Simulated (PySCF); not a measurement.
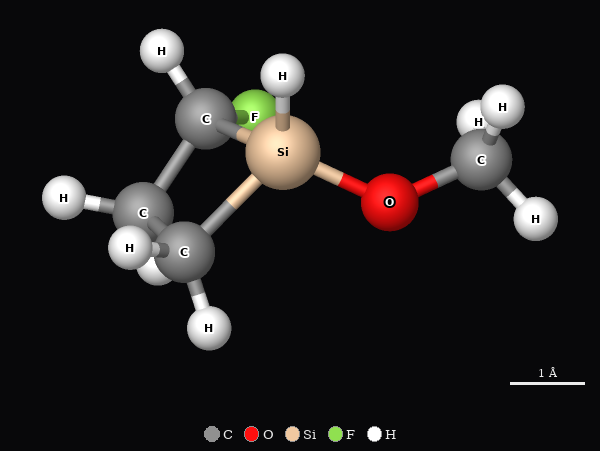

Figure 1. The structure (ball-and-stick view, seen at a tilt).

# Run report: C₄H₉FOSi, spin–spin coupling calculation

- system: C₄H₉FOSi
- method: mPW1PW91/cc-pVDZ indirect spin-spin coupling, non-relativistic, gas phase (PySCF 2.14.0)

The geometry comes from this level: GFN2-xTB.

The input
```
{"job": {"kind": "j", "xc": "mPW1PW91", "basis": "cc-pVDZ"}, "charge": 0, "multiplicity": 1}
C      2.672841    -0.676109     0.022188
O      1.315512    -0.924570    -0.223942
Si     0.005627    -0.515397     0.621124
C     -1.537235    -0.762710    -0.460105
C     -1.785975     0.759196    -0.546128
C     -0.700036     1.275888     0.413309
F      0.131362     2.213653    -0.187854
H      2.870526     0.396737     0.035148
H      3.243491    -1.140807    -0.781866
H      2.974062    -1.105778     0.979581
H      0.047587    -0.969796     2.011182
H     -2.351747    -1.283838     0.035050
H     -1.394605    -1.229364    -1.430628
H     -2.790428     1.050079    -0.243608
H     -1.602225     1.141422    -1.548404
H     -1.106354     1.780337     1.293543
```

The first line tells a small driver script what to run in PySCF; the rest is the geometry in Å.

Hardware: 1 CPU thread, shared host.

Launch command:
```bash
OMP_NUM_THREADS=1 python <driver script> task.json out
```

What the program printed
```
coarse grid: 13720 points
cycle   1  E = -622.1969522602  dE =  8.778e-01  |g| = 7.966e-01  |ddm| = 7.147e+00
cycle   2  E = -622.0311296778  dE =  1.658e-01  |g| = 1.231e+00  |ddm| = 2.653e+00
cycle   3  E = -622.3160217903  dE = -2.849e-01  |g| = 1.197e-01  |ddm| = 1.577e+00
cycle   4  E = -622.3186797673  dE = -2.658e-03  |g| = 5.014e-02  |ddm| = 2.460e-01
cycle   5  E = -622.3192626198  dE = -5.829e-04  |g| = 6.075e-03  |ddm| = 8.473e-02
cycle   6  E = -622.3192708705  dE = -8.251e-06  |g| = 2.081e-03  |ddm| = 1.256e-02
final grid: 127920 points
cycle   7  E = -622.3317979808  dE = -2.147e-05  |g| = 8.086e-03  |ddm| = 4.911e-02
cycle   8  E = -622.3317846778  dE =  1.330e-05  |g| = 1.144e-02  |ddm| = 2.790e-02
cycle   9  E = -622.3318124863  dE = -2.781e-05  |g| = 1.081e-03  |ddm| = 1.606e-02
cycle  10  E = -622.3318127389  dE = -2.526e-07  |g| = 2.070e-04  |ddm| = 1.891e-03
cycle  11  E = -622.3318127478  dE = -8.908e-09  |g| = 6.126e-05  |ddm| = 3.718e-04
cycle  12  E = -622.3318127486  dE = -8.090e-10  |g| = 2.043e-05  |ddm| = 1.117e-04
```

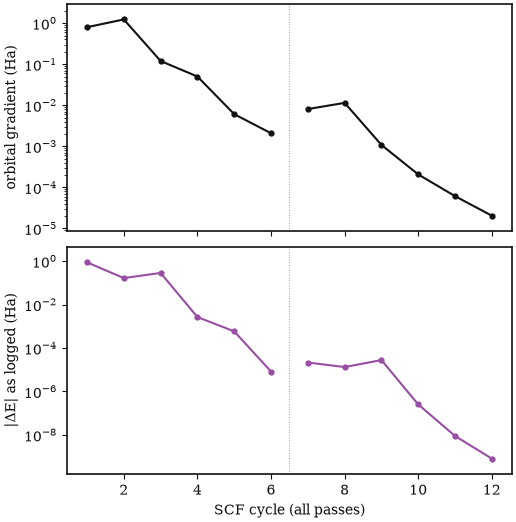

Figure 2. Convergence of the self-consistent field: orbital gradient and size of the energy change against the SCF cycle. The dotted line marks the change from a coarse to the final integration grid. The first 6 cycles use a coarse grid, the final grid takes over at cycle 7, and the field converges after 12 cycles in all.

```
converged SCF energy = -622.3318127486

Indirect spin-spin couplings (Hz)
  i      j    bonds     total        FC       PSO       DSO        SD
  0 C    1 O    1      5.367     7.040    -1.534    -0.138         -
  0 C    2 Si   2      2.883     2.567     0.319     0.050    -0.053
  0 C    3 C    3      2.227     2.300     0.006    -0.080         -
  0 C    5 C    3      0.194     0.220     0.001    -0.027         -
  0 C    6 F    4      0.263     0.177     0.111     0.016    -0.040
  0 C    7 H    1    137.829   136.971     0.046     0.811         -
  0 C    8 H    1    139.576   138.799     0.011     0.766         -
  0 C    9 H    1    134.617   133.725     0.092     0.799         -
  0 C   10 H    3      0.131     0.211     0.057    -0.137         -
  0 C   11 H    4      0.196     0.369     0.176    -0.349         -
  0 C   12 H    4     -0.387    -0.281     0.117    -0.223         -
  0 C   15 H    4     -0.209    -0.092     0.123    -0.240         -
  1 O    2 Si   1    -19.613   -13.591    -6.036     0.074    -0.060
  1 O    3 C    2     -7.989    -7.907    -0.080    -0.002         -
  1 O    4 C    3      0.001    -0.047     0.028     0.020         -
  1 O    5 C    2     -1.592    -1.571    -0.030     0.010         -
  1 O    6 F    3     -1.313    -0.261    -1.057    -0.024     0.029
  1 O    7 H    2     -2.309    -1.616    -0.760     0.067         -
  1 O    8 H    2     -8.898    -8.185    -0.758     0.044         -
  1 O    9 H    2     -2.306    -1.597    -0.789     0.079         -
  1 O   10 H    2     -3.108    -3.388     0.100     0.181         -
  1 O   11 H    3     -2.784    -2.878    -0.087     0.182         -
  1 O   12 H    3     -0.443    -0.356     0.008    -0.095         -
  1 O   13 H    4     -0.439    -0.559    -0.086     0.206         -
  1 O   14 H    4     -0.332    -0.377     0.022     0.023         -
  1 O   15 H    3     -0.096    -0.309    -0.009     0.223         -
  2 Si   3 C    1    -66.838   -66.149     0.457    -0.125    -1.021
  2 Si   4 C    2      4.850     4.578     0.224    -0.039     0.087
  2 Si   5 C    1    -64.046   -61.697    -1.048    -0.154    -1.147
  2 Si   6 F    2    -24.457   -26.529     4.067    -0.008    -1.987
  2 Si   7 H    3     -0.329    -0.436     0.059     0.066    -0.018
  2 Si   8 H    3     -9.410    -9.362    -0.300     0.369    -0.116
  2 Si   9 H    3     -1.077    -1.200     0.068     0.064    -0.010
  2 Si  10 H    1   -191.167  -191.600     1.183    -0.447    -0.302
  2 Si  11 H    2      5.598     5.871    -0.077     0.049    -0.244
  2 Si  12 H    2      8.202     8.501    -0.175     0.077    -0.201
  2 Si  13 H    3    -13.006   -13.312     0.023     0.219     0.063
  2 Si  14 H    3     -3.010    -3.382     0.119     0.149     0.105
  2 Si  15 H    2     -0.936    -0.570    -0.302     0.045    -0.110
  3 C    4 C    1     43.090    42.277     0.574     0.238         -
  3 C    5 C    2      5.477     5.565    -0.165     0.076         -
  3 C    6 F    3      7.709     9.468    -1.577    -0.206     0.024
  3 C    7 H    4     -0.181    -0.043     0.110    -0.248         -
  3 C    8 H    4     -0.349    -0.248     0.118    -0.219         -
  3 C    9 H    4     -0.375    -0.216     0.132    -0.292         -
  3 C   10 H    2      4.350     4.642     0.010    -0.303         -
  3 C   11 H    1    131.465   129.535     1.008     0.922         -
  3 C   12 H    1    138.947   137.210     0.803     0.935         -
  3 C   13 H    2     -1.251    -1.462     0.334    -0.123         -
  3 C   14 H    2     -3.285    -3.520     0.302    -0.066         -
  3 C   15 H    3      3.436     3.525     0.162    -0.251         -
  4 C    5 C    1     44.793    44.732    -0.225     0.287         -
  4 C    6 F    2     26.217    22.241     2.129     0.025     1.821
  4 C   10 H    3      2.251     2.531     0.071    -0.350         -
  4 C   11 H    2     -3.133    -3.354     0.307    -0.086         -
  4 C   12 H    2     -2.330    -2.530     0.289    -0.089         -
  4 C   13 H    1    140.747   139.250     0.544     0.952         -
  4 C   14 H    1    145.327   143.876     0.436     1.015         -
  4 C   15 H    2     -1.055    -1.065     0.068    -0.058         -
  5 C    6 F    1   -203.781  -260.718    35.471     0.987    20.479
  5 C    7 H    4      0.581     0.567    -0.075     0.089         -
  5 C    8 H    4     -0.186    -0.076     0.135    -0.245         -
  5 C   10 H    2      8.576     8.611     0.047    -0.082         -
  5 C   11 H    3      2.664     2.746     0.081    -0.163         -
  5 C   12 H    3      6.183     6.372     0.076    -0.265         -
  5 C   13 H    2     -0.617    -0.672     0.045     0.010         -
  5 C   14 H    2     -4.511    -4.773     0.204     0.058         -
  5 C   15 H    1    143.528   142.784    -0.518     1.261         -
  6 F    7 H    5      0.247     0.118    -1.056     1.046     0.139
  6 F    8 H    5     -0.226     0.009     0.267    -0.513     0.010
  6 F    9 H    5     -0.188    -0.032     0.419    -0.535    -0.040
  6 F   10 H    3      4.634     5.663     0.152    -1.206     0.025
  6 F   11 H    4     -1.205    -0.288     0.563    -1.511     0.032
  6 F   12 H    4      1.233     1.906     0.402    -0.828    -0.247
  6 F   13 H    3      6.512     6.160     1.724    -1.199    -0.173
  6 F   14 H    3     21.613    20.393     1.206     0.706    -0.692
  6 F   15 H    2     44.702    36.760    11.693    -0.592    -3.160
  7 H    8 H    2    -10.182    -9.695     2.018    -2.505         -
  7 H    9 H    2     -9.428    -9.021     1.979    -2.386         -
  7 H   11 H    5     -0.658    -0.064     0.683    -1.277         -
  7 H   12 H    5     -0.337     0.012     0.460    -0.810         -
  7 H   13 H    6     -0.412    -0.020     0.579    -0.972         -
  8 H    9 H    2    -10.073    -9.561     2.051    -2.562         -
  8 H   10 H    4     -0.778    -0.164     0.852    -1.466         -
  8 H   11 H    5     -0.474    -0.023     0.639    -1.089         -
  8 H   12 H    5     -0.158    -0.010     0.214    -0.362         -
  8 H   13 H    6     -0.417    -0.007     0.683    -1.093         -
  8 H   14 H    6     -0.179     0.015     0.308    -0.502         -
  8 H   15 H    5     -0.445     0.057     0.762    -1.265         -
  9 H   10 H    4      0.670     0.352    -0.410     0.728         -
  9 H   11 H    5     -0.478     0.025     0.508    -1.010         -
  9 H   12 H    5     -0.369     0.066     0.583    -1.018         -
  9 H   13 H    6     -0.484    -0.025     0.646    -1.105         -
  9 H   14 H    6     -0.415    -0.006     0.612    -1.022         -
  9 H   15 H    5     -0.303     0.039     0.383    -0.725         -
 10 H   11 H    3      0.636     0.797     0.019    -0.180         -
 10 H   12 H    3     -0.389     0.821     0.764    -1.974         -
 10 H   13 H    4      2.267     2.813     0.497    -1.044         -
 10 H   14 H    4     -0.901     0.216     0.878    -1.996         -
 10 H   15 H    3     -0.354    -0.474    -0.042     0.162         -
 11 H   12 H    2    -15.078   -15.020     1.965    -2.023         -
 11 H   13 H    3      8.435     8.056    -0.011     0.390         -
 11 H   14 H    3      4.867     5.449     1.534    -2.115         -
 11 H   15 H    4      1.303     1.468     0.536    -0.701         -
 12 H   13 H    3      2.709     3.184     1.311    -1.786         -
 12 H   14 H    3      9.970     9.515    -0.113     0.569         -
 12 H   15 H    4     -2.166    -1.453     1.304    -2.017         -
 13 H   14 H    2    -13.560   -13.309     1.766    -2.017         -
 13 H   15 H    3      6.916     6.479    -0.123     0.559         -
 14 H   15 H    3      2.807     3.394     1.464    -2.052         -
```

Results in brief

- outcome: converged
- total energy: −622.331813 hartree
- HOMO: −7.11 eV
- LUMO: 0.64 eV
- dipole moment: 1.38 D
- wall time: 50 s
- peak memory: 0.8 GiB

Remarks

Settings chosen away from the usual ones: mPW1PW91/cc-pVDZ.

Hardware used: one thread of Arm Neoverse N1. The machine was shared with other jobs.
